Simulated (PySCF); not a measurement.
# CO₃Pb (Pb(CO3)): what the fields show

```xyz
5

Pb    0.0000    0.0000   -0.4000
O     1.1142    0.0000    1.4497
O    -1.1142    0.0000    1.4497
C     0.0000    0.0000    2.2149
O     0.0000    0.0000    3.4094
```

Core potentials replace the inner electrons of Pb.

Level of theory: PySCF, RKS PBE0, Pb def2-SVP with ECP60, O def2-SVP, C def2-SVP; non-relativistic Hamiltonian with scalar-relativistic core potentials where named; density fitting.

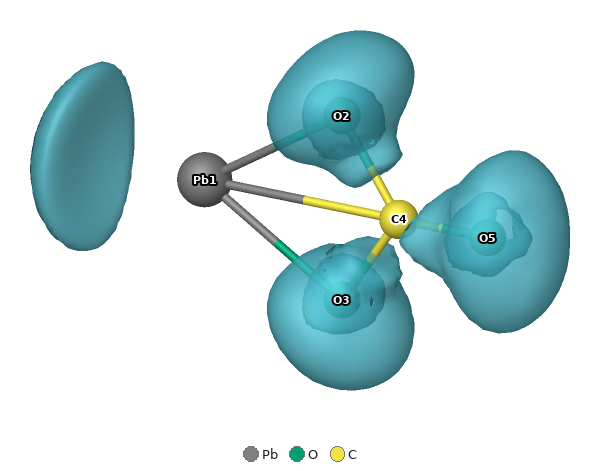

Figure 1. Isosurface of the electron localisation function at 0.75 (cyan), seen at a tilt. Core shells and regions of very low density are left out.

Describe the localisation domains.

The surface consists of three regions on O in which the atom's valence shell and bonds are merged and one lobe on Pb, pointing away from the bonds (lone pairs).


C–O (1.19 Å): the ELF peaks at about 0.90 between the atoms; a short, multiple covalent bond. Pb–O (2.16 Å): the ELF peaks at about 0.85 in the valence shell of O, 0.6 Å from its nucleus, and drops to about 0.20 between the two atoms.

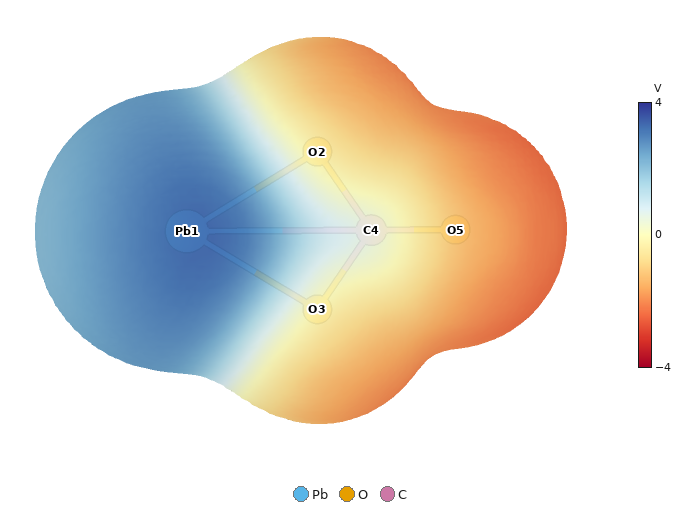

Figure 2. The electrostatic potential painted on the density surface at 0.002 e/bohr³, seen across its widest extent; the colour scale runs from red (negative) to blue (positive).

Where is the surface potential most negative and most positive?

The most negative region (about −2.4 V, or −55 kcal/mol for a unit charge) lies over O5, the most positive (about +3.3 V, or +76 kcal/mol for a unit charge) over Pb1. O5 is a likely acceptor of a hydrogen bond.

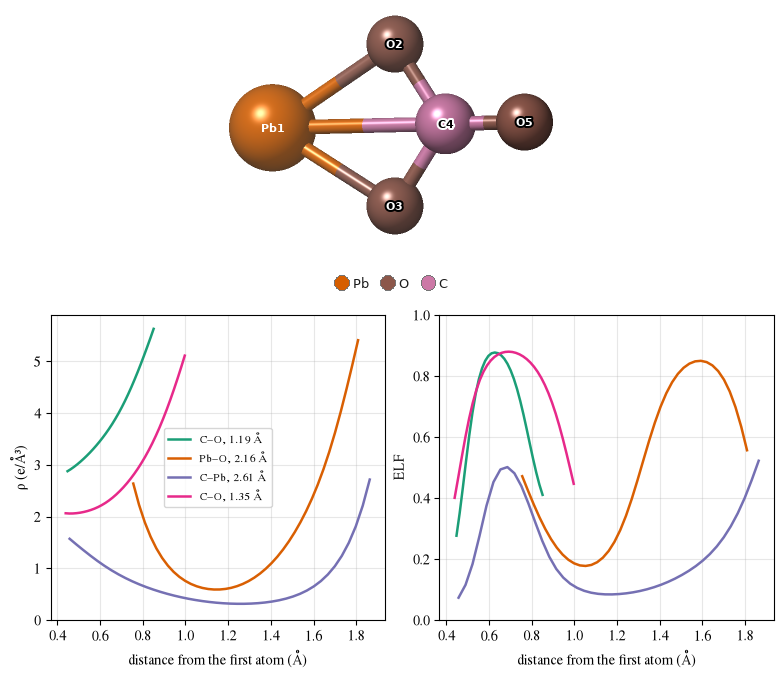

Figure 3. Electron density and ELF along straight lines between neighbouring atoms. The curves leave out the atomic cores. The structure is drawn too.

Compare the contacts.

C–O (1.19 Å): ρ at the midpoint is about 3.4 e/Å³; the ELF peaks at about 0.90 between the atoms; a multiple bond.
Pb–O (2.16 Å): ρ at the midpoint is about 0.62 e/Å³; the ELF peaks at about 0.85 in the valence shell of O, 0.6 Å from its nucleus, and drops to about 0.20 between the two atoms.
C–Pb (2.61 Å): the density is about 0.32 e/Å³ at the midpoint; the ELF is about 0.10 at the midpoint.
C–O (1.35 Å): ρ is about 2.4 e/Å³ halfway, with its minimum of 2.1 e/Å³ about 0.5 Å from C; the ELF peaks at about 0.90 between the atoms, as expected for a shared but strongly polarised pair.

The PySCF run behind this (5 atoms in its input) took 6.4 s on 2 threads of Arm Neoverse V2. The host was shared with other jobs.
